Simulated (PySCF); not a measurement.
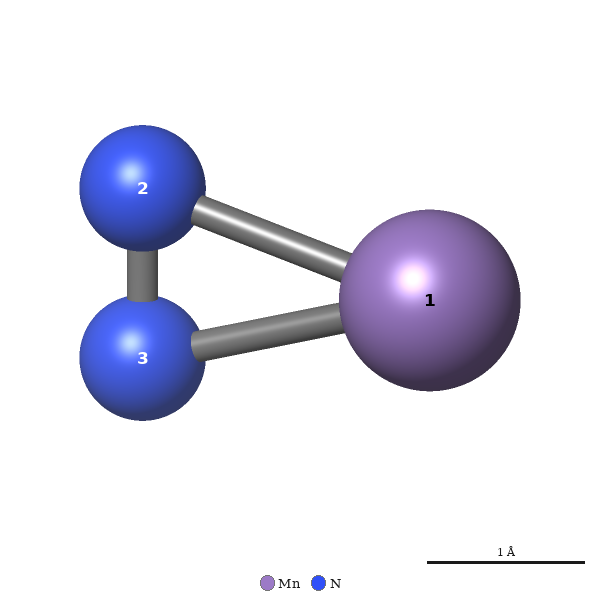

The atoms are numbered. The species has charge +1 and is a spin singlet. The geometry was computed by an optimisation with PBE0/def2-TZVP. Other spin states may lie lower.

List the bonds and their lengths.

```tsv
bond	length (Å)
Mn1–N2	2.046
Mn1–N3	2.046
N2–N3	1.119
```

The calculation behind this (3 atoms in its input) needed 22 s of wall time on 2 threads of Intel Xeon 6975P-C (Granite Rapids). The host was shared with other jobs.
